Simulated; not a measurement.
# Single-point calculation, with input and output: Mg₄ClO₄ (part 1 of 2)

The run: single-point calculation of Mg₄ClO₄ (slab, 9 atoms in the cell). Method and program: DFT PBE+D3(BJ), scalar-relativistic, plane waves, PAW, PAW set soft_1, spin-polarised.

Figures and captions count atoms from 1; the log counts them from 0 in places.

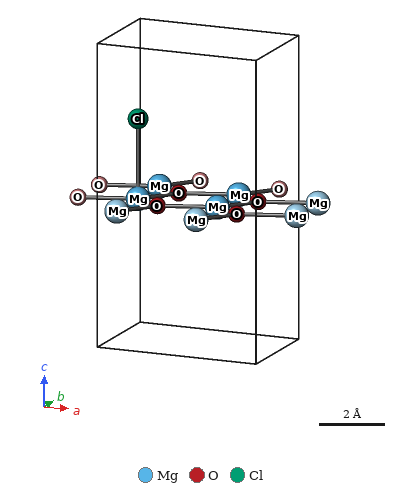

**Figure 1.** The structure (ball-and-stick view of the cell of the calculation, with the vacuum cut short, seen slightly off an axis; neighbours outside the cell are drawn fainter). An atom can appear more than once, as a periodic image.

Input file
```yaml
crystal:
  lattice:
    - [6.5890342365, 1.0e-10, 0.0]
    - [-3.2945171183, 5.7062710352, 0.0]
    - [0.0, 0.0, 17.3]
  atoms:
    - { symbol: Mg, position: [0.1666666667, 0.3333333333, 0.2312138728] }
    - { symbol: Mg, position: [0.1666666667, 0.8333333333, 0.2312138728] }
    - { symbol: Mg, position: [0.6666666667, 0.3333333333, 0.2312138728] }
    - { symbol: Mg, position: [0.6666666667, 0.8333333333, 0.2312138728] }
    - { symbol: O, position: [0.3333333333, 0.1666666667, 0.2312138728] }
    - { symbol: O, position: [0.3333333333, 0.6666666667, 0.2312138728] }
    - { symbol: O, position: [0.8333333333, 0.1666666667, 0.2312138728] }
    - { symbol: O, position: [0.8333333333, 0.6666666667, 0.2312138728] }
    - { symbol: Cl, position: [0.1666666667, 0.3333333333, 0.3757225434], spin: 1.0 }
basis:
  ecutwfc: 420
kpoints:
  mp_grid: { grid: [6, 6, 1] }
hamiltonian:
  xc: pbe
  pseudopotentials: { kind: paw, paw: { folder: soft_1 } }
  dispersion: d3bj
scf:
  occupations: { method: gaussian, width: 0.05 }
output:
  forces: true
  eigenvalues: true
  populations: true
magnetization:
  spin_polarized: true
efield:
  axis: 3
  dipole_correction: true
  ramp_width: 0.04
```

Run as:
```bash
dft run input.yaml --threads 1 --pin off --max-ram 3072MiB --backend cpu --events-out ev --progress --plain --runs-dir out
```

What the program printed
```
Engine: dft, aarch64-unknown-linux-gnu
Pseudopotentials: kind: paw
Pseudopotential: Mg, paw, valence charge 10, recommended cutoff 420 eV (normal), [file]
Pseudopotential: O, paw, valence charge 6, recommended cutoff 420 eV (normal), [file]
Pseudopotential: Cl, paw, valence charge 7, recommended cutoff 420 eV (normal), [file]
Functional definition: PBE
  parameter kappa = 0.804
  parameter beta = 0.06672455060314922
  exchange = pbe_x(kappa = kappa, mu = beta*pi^2/3)
  correlation = pbe_c(beta = beta)
Crystal: 9 atoms, lattice volume = 650.460 Å³
Basis set: ecut = 420 eV, 12525 PW (Γ), exchange–correlation on 90×90×240 points (8 copies of the dense FFT grid, shifted against one another)
Bands: 45, of which v1, the nominal top of the filled ones, is band 36 counted from 1 (35 counted from 0)
Symmetry: 6 space group operations
k-points: 7 of 36 (time reversal used)
Non-local potential: Mg, projectors of the file, l = 0: 3, l = 1: 2, l = 2: 1
Non-local potential: O, projectors of the file, l = 0: 2, l = 1: 2, l = 2: 1
Non-local potential: Cl, projectors of the file, l = 0: 2, l = 1: 2, l = 2: 1
PAW form: soft (Blöchl's): semilocal exchange-correlation on the pseudo side does not see the compensation charge
PAW one-centre angular grid: Mg, 110 points (default); XC on 64 Gauss nodes
PAW one-centre angular grid: O, 110 points (default); XC on 64 Gauss nodes
PAW one-centre angular grid: Cl, 110 points (default); XC on 64 Gauss nodes
Initial density: superposition of atomic densities (neutral atoms: chi_scale 0, normalization atom)
Starting moments: Σ|m| = 1 μB on 1 of 9 sites
Initial wavefunctions: pseudopotential atomic-orbital guess
Functional: x = pbe(κ = 0.804, μ = 0.2195149727645171), c = pbe(β = 0.06672455060314922)
SCF iter   1: F=—  HF=-11065.207046 eV  |F-HF|=—  |Δ(HF+E_count)|=         —  Δρ=3.79e-2 (↑3.78e-2 ↓3.79e-2)  dr2=4.57e1  dr2_m=4.40e-2  M=1.000 μB ∫|m|=1.009 μB  β_m=0.30  ethr=3.10e-3  p=-0.000 e·Å  D=-1.28e-5 V/Å  ΔV_dip=0.00 eV  dr2_dipole=2.00e-2  V_vac-E_F(+/−)=8.54/8.54 eV  ⟨swp⟩=11.1  Hψ=3213  notcnv=0  defer=5
efield: sawtooth ramp at fractional position 0.7835 (placed from the atoms, in the widest stretch of the axis that holds none; the zero of the levels goes with the place), width 0.0400; the density the first Hamiltonian is built on has a dipole p = -0.000 e·Å; the dipole correction subtracts the counter field D = -1.28e-5 V/Å, which shifts the + side's vacuum level by +0.00 eV against the − side's; the planar-averaged density in the ramp window peaks in size at 6.4e-6 e/Å³
preconditioner: auto → LDOS  [metal: Δε(μ)=0.009 eV  Ē_g=11.240 eV  σ=0.050 eV  W_gap=0.10  n_scr=64 (ndim 8)  ℏωp=8.1 eV  f_vac=0.687  D(μ)=21.76/eV (n_scr^D=186)]
spin=Collinear: LDOS preconditioning applied to the charge; magnetization (m = ρ↑ − ρ↓) channel mixes plain (no charge-response kernel on spin).
SCF iter   2: F=—  HF=-11055.426020 eV  |F-HF|=—  |Δ(HF+E_count)|=    9.78e0  Δρ=1.68e-2 (↑1.67e-2 ↓1.68e-2)  dr2=1.25e1  dr2_m=2.41e-2  M=1.000 μB ∫|m|=1.012 μB  β_m=0.30  ethr=3.10e-3  p=-0.566 e·Å  D=-1.57e-1 V/Å  ΔV_dip=2.72 eV  dr2_dipole=2.68e-1  V_vac-E_F(+/−)=8.33/5.61 eV  ⟨swp⟩=3.9  Hψ=1289  notcnv=0  defer=50  κ⁻¹=1.0e0(r=1)
SCF iter   3: F=—  HF=-11053.393765 eV  |F-HF|=—  |Δ(HF+E_count)|=    2.03e0  Δρ=9.43e-3 (↑9.43e-3 ↓9.42e-3)  dr2=4.64e0  dr2_m=1.34e-2  M=1.000 μB ∫|m|=1.015 μB  β_m=0.30  ethr=3.10e-3  p=-0.840 e·Å  D=-2.34e-1 V/Å  ΔV_dip=4.04 eV  dr2_dipole=5.39e-1  V_vac-E_F(+/−)=8.09/4.04 eV  ⟨swp⟩=4.6  Hψ=1423  notcnv=0  defer=46  κ⁻¹=2.9e-2(r=2)
SCF iter   4: F=—  HF=-11052.747630 eV  |F-HF|=—  |Δ(HF+E_count)|=   6.46e-1  Δρ=6.68e-3 (↑6.68e-3 ↓5.93e-3)  dr2=2.32e0  dr2_m=9.03e-3  M=1.000 μB ∫|m|=1.016 μB  β_m=0.30  ethr=3.10e-3  p=-0.730 e·Å  D=-2.03e-1 V/Å  ΔV_dip=3.52 eV  dr2_dipole=3.01e-1  V_vac-E_F(+/−)=7.77/4.25 eV  ⟨swp⟩=3.3  Hψ=1077  notcnv=0  defer=44  κ⁻¹=3.1e-3(r=3)
SCF iter   5: F=—  HF=-11052.686341 eV  |F-HF|=—  |Δ(HF+E_count)|=   6.13e-2  Δρ=5.96e-3 (↑5.96e-3 ↓5.91e-3)  dr2=1.41e0  dr2_m=3.04e-2  M=1.000 μB ∫|m|=1.017 μB  β_m=0.30  ethr=3.10e-3  p=-0.729 e·Å  D=-2.03e-1 V/Å  ΔV_dip=3.51 eV  dr2_dipole=1.68e-1  V_vac-E_F(+/−)=7.33/3.82 eV  ⟨swp⟩=3.9  Hψ=1154  notcnv=0  defer=38  κ⁻¹=1.9e-3(r=4)
SCF iter   6: F=—  HF=-11052.453761 eV  |F-HF|=—  |Δ(HF+E_count)|=   2.33e-1  Δρ=4.74e-3 (↑4.74e-3 ↓3.08e-3)  dr2=1.74e-1  dr2_m=5.02e-2  M=1.000 μB ∫|m|=1.018 μB  β_m=0.30  ethr=1.99e-3  p=-0.490 e·Å  D=-1.36e-1 V/Å  ΔV_dip=2.36 eV  dr2_dipole=5.86e-3  V_vac-E_F(+/−)=7.18/4.82 eV  ⟨swp⟩=3.9  Hψ=1227  notcnv=0  defer=46  κ⁻¹=1.0e-3(r=5)
SCF iter   7: F=—  HF=-11052.467424 eV  |F-HF|=—  |Δ(HF+E_count)|=   1.37e-2  Δρ=2.87e-3 (↑2.87e-3 ↓1.87e-3)  dr2=4.60e-2  dr2_m=3.09e-2  M=1.000 μB ∫|m|=1.023 μB  β_m=0.30  ethr=2.46e-4  p=-0.465 e·Å  D=-1.29e-1 V/Å  ΔV_dip=2.24 eV  dr2_dipole=5.00e-3  V_vac-E_F(+/−)=7.24/5.00 eV  ⟨swp⟩=4.0  Hψ=972  notcnv=0  defer=50  κ⁻¹=4.3e-5(r=6)
SCF iter   8: F=—  HF=-11052.478645 eV  |F-HF|=—  |Δ(HF+E_count)|=   1.12e-2  Δρ=2.49e-3 (↑2.26e-3 ↓2.49e-3)  dr2=5.99e-3  dr2_m=3.25e-2  M=1.000 μB ∫|m|=1.026 μB  β_m=0.30  ethr=6.47e-5  p=-0.441 e·Å  D=-1.23e-1 V/Å  ΔV_dip=2.12 eV  dr2_dipole=3.28e-5  V_vac-E_F(+/−)=7.21/5.09 eV  ⟨swp⟩=2.6  Hψ=692  notcnv=0  defer=50  κ⁻¹=2.4e-5(r=7)
SCF iter   9: F=—  HF=-11052.493380 eV  |F-HF|=—  |Δ(HF+E_count)|=   1.47e-2  Δρ=1.87e-3 (↑1.87e-3 ↓8.03e-4)  dr2=3.05e-2  dr2_m=9.96e-3  M=1.000 μB ∫|m|=1.033 μB  β_m=1.00  ethr=8.43e-6  p=-0.474 e·Å  D=-1.32e-1 V/Å  ΔV_dip=2.28 eV  dr2_dipole=3.70e-3  V_vac-E_F(+/−)=7.33/5.05 eV  ⟨swp⟩=2.5  Hψ=949  notcnv=0  defer=50  κ⁻¹=1.5e-5(r=8)
SCF iter  10: F=—  HF=-11052.504631 eV  |F-HF|=—  |Δ(HF+E_count)|=   1.13e-2  Δρ=1.43e-3 (↑7.72e-4 ↓1.43e-3)  dr2=8.85e-3  dr2_m=7.15e-3  M=1.000 μB ∫|m|=1.040 μB  β_m=0.30  ethr=8.43e-6  p=-0.456 e·Å  D=-1.27e-1 V/Å  ΔV_dip=2.19 eV  dr2_dipole=1.26e-3  V_vac-E_F(+/−)=7.31/5.12 eV  ⟨swp⟩=3.7  Hψ=997  notcnv=0  defer=50  κ⁻¹=1.8e-6(r=8)
SCF iter  11: F=—  HF=-11052.507466 eV  |F-HF|=—  |Δ(HF+E_count)|=   2.84e-3  Δρ=1.18e-3 (↑5.18e-4 ↓1.18e-3)  dr2=7.94e-3  dr2_m=4.29e-3  M=1.000 μB ∫|m|=1.043 μB  β_m=1.20  ethr=8.43e-6  p=-0.466 e·Å  D=-1.30e-1 V/Å  ΔV_dip=2.24 eV  dr2_dipole=8.78e-4  V_vac-E_F(+/−)=7.33/5.09 eV  ⟨swp⟩=1.5  Hψ=635  notcnv=0  defer=50
Mixer restart at iter 11: flushing history
spin-set hold released at iteration 11 (site moments contracting): the magnetisation degrees of freedom join the quasi-Newton model from the next iteration; the mixer history was flushed
SCF iter  12: F=—  HF=-11052.512497 eV  |F-HF|=—  |Δ(HF+E_count)|=   5.03e-3  Δρ=1.38e-3 (↑3.63e-4 ↓1.38e-3)  dr2=4.98e-2  dr2_m=1.63e-3  M=1.000 μB ∫|m|=1.049 μB  β_m=0.60  ethr=8.43e-6  p=-0.466 e·Å  D=-1.30e-1 V/Å  ΔV_dip=2.24 eV  dr2_dipole=5.54e-3  V_vac-E_F(+/−)=7.33/5.09 eV  ⟨swp⟩=2.0  Hψ=936  notcnv=0  defer=50  recentre
density mixer auto → msr1: a metal under ldos (density of states about μ 1.42 of a free-electron gas's, 64 screened modes)
SCF iter  13: F=—  HF=-11052.510676 eV  |F-HF|=—  |Δ(HF+E_count)|=   1.82e-3  Δρ=1.28e-3 (↑2.50e-4 ↓1.28e-3)  dr2=2.03e-2  dr2_m=3.39e-3  M=1.000 μB ∫|m|=1.048 μB  β_m=0.80  ethr=8.43e-6  p=-0.466 e·Å  D=-1.30e-1 V/Å  ΔV_dip=2.24 eV  dr2_dipole=2.30e-3  V_vac-E_F(+/−)=7.33/5.09 eV  ⟨swp⟩=2.3  Hψ=774  notcnv=0  defer=47
SCF iter  14: F=—  HF=-11052.511980 eV  |F-HF|=—  |Δ(HF+E_count)|=   1.30e-3  Δρ=1.30e-3 (↑1.42e-4 ↓1.30e-3)  dr2=3.36e-2  dr2_m=2.33e-3  M=1.000 μB ∫|m|=1.052 μB  β_m=0.90  ethr=8.43e-6  p=-0.466 e·Å  D=-1.30e-1 V/Å  ΔV_dip=2.24 eV  dr2_dipole=3.88e-3  V_vac-E_F(+/−)=7.32/5.08 eV  ⟨swp⟩=2.3  Hψ=689  notcnv=0  defer=47
SCF iter  15: F=—  HF=-11052.510272 eV  |F-HF|=—  |Δ(HF+E_count)|=   1.71e-3  Δρ=6.70e-4 (↑3.00e-4 ↓6.70e-4)  dr2=1.45e-2  dr2_m=4.36e-4  M=1.000 μB ∫|m|=1.058 μB  β_m=0.95  ethr=8.43e-6  p=-0.473 e·Å  D=-1.32e-1 V/Å  ΔV_dip=2.28 eV  dr2_dipole=1.56e-3  V_vac-E_F(+/−)=7.33/5.06 eV  ⟨swp⟩=1.4  Hψ=639  notcnv=0  defer=47
SCF iter  16: F=—  HF=-11052.509705 eV  |F-HF|=—  |Δ(HF+E_count)|=   5.67e-4  Δρ=3.95e-4 (↑9.01e-5 ↓3.95e-4)  dr2=1.64e-3  dr2_m=2.61e-4  M=1.000 μB ∫|m|=1.058 μB  β_m=0.98  ethr=8.43e-6  p=-0.478 e·Å  D=-1.33e-1 V/Å  ΔV_dip=2.30 eV  dr2_dipole=1.52e-4  V_vac-E_F(+/−)=7.34/5.04 eV  ⟨swp⟩=2.7  Hψ=833  notcnv=0  defer=44
SCF iter  17: F=—  HF=-11052.509771 eV  |F-HF|=—  |Δ(HF+E_count)|=   6.69e-5  Δρ=1.64e-4 (↑4.03e-5 ↓1.64e-4)  dr2=2.57e-4  dr2_m=4.62e-5  M=1.000 μB ∫|m|=1.059 μB  β_m=0.99  ethr=2.31e-6  p=-0.480 e·Å  D=-1.34e-1 V/Å  ΔV_dip=2.31 eV  dr2_dipole=2.15e-5  V_vac-E_F(+/−)=7.35/5.04 eV  ⟨swp⟩=1.9  Hψ=785  notcnv=0  defer=44
SCF iter  18: F=—  HF=-11052.509802 eV  |F-HF|=—  |Δ(HF+E_count)|=   3.03e-5  Δρ=2.01e-5 (↑1.97e-5 ↓2.01e-5)  dr2=7.27e-6  dr2_m=1.46e-7  M=1.000 μB ∫|m|=1.058 μB  β_m=0.86  ethr=3.62e-7  p=-0.482 e·Å  D=-1.34e-1 V/Å  ΔV_dip=2.32 eV  dr2_dipole=4.08e-8  V_vac-E_F(+/−)=7.35/5.04 eV  ⟨swp⟩=2.2  Hψ=883  notcnv=0  defer=44
SCF iter  19: F=—  HF=-11052.509726 eV  |F-HF|=—  |Δ(HF+E_count)|=   7.55e-5  Δρ=5.60e-6 (↑4.66e-6 ↓5.60e-6)  dr2=7.52e-7  dr2_m=3.35e-8  M=1.000 μB ∫|m|=1.058 μB  β_m=0.93  ethr=1.02e-8  p=-0.481 e·Å  D=-1.34e-1 V/Å  ΔV_dip=2.32 eV  dr2_dipole=1.28e-8  V_vac-E_F(+/−)=7.35/5.04 eV  ⟨swp⟩=2.0  Hψ=1098  notcnv=0  defer=44
SCF iter  20: F=—  HF=-11052.509729 eV  |F-HF|=—  |Δ(HF+E_count)|=   2.26e-6  Δρ=2.62e-6 (↑2.51e-6 ↓2.62e-6)  dr2=1.77e-7  dr2_m=9.37e-10  M=1.000 μB ∫|m|=1.058 μB  β_m=0.88  ethr=1.06e-9  p=-0.481 e·Å  D=-1.34e-1 V/Å  ΔV_dip=2.32 eV  dr2_dipole=5.55e-10  V_vac-E_F(+/−)=7.35/5.04 eV  ⟨swp⟩=2.0  Hψ=824  notcnv=0  defer=44
SCF iter  21: F=—  HF=-11052.509729 eV  |F-HF|=—  |Δ(HF+E_count)|=   1.76e-7  Δρ=1.06e-6 (↑1.06e-6 ↓1.04e-6)  dr2=2.53e-8  dr2_m=5.90e-10  M=1.000 μB ∫|m|=1.058 μB  β_m=0.84  ethr=1.41e-10  p=-0.481 e·Å  D=-1.34e-1 V/Å  ΔV_dip=2.32 eV  dr2_dipole=3.39e-11  V_vac-E_F(+/−)=7.35/5.04 eV  ⟨swp⟩=16.9  Hψ=3404  notcnv=0
SCF iter  22: F=-11052.509729 eV  HF=-11052.509729 eV  |F-HF|=8.76e-8  |Δ(HF+E_count)|=   9.94e-8  Δρ=4.81e-7 (↑4.81e-7 ↓4.48e-7)  dr2=5.42e-9  dr2_m=3.55e-11  M=1.000 μB ∫|m|=1.058 μB  ethr=3.57e-11  p=-0.481 e·Å  D=-1.34e-1 V/Å  ΔV_dip=2.32 eV  dr2_dipole=1.78e-11  V_vac-E_F(+/−)=7.35/5.04 eV  ⟨swp⟩=7.1  Hψ=2195  notcnv=0
SCF 1 converged in 22 iterations: F = -11052.509729 eV  dr2 = 5.42e-9
  greatest PAW one-centre occupation: 1.000 electrons in one spin orbital (limit 2), on the Mg atom at site 3 (counted from 0), in its partial waves of l = 1
```

Cost: the PBE+D3(BJ) single point behind this (9 atoms in its input) took 60 s on one thread of Arm Neoverse V2, with a peak memory of 0.86 GiB. The host was shared, and the program was a development build.
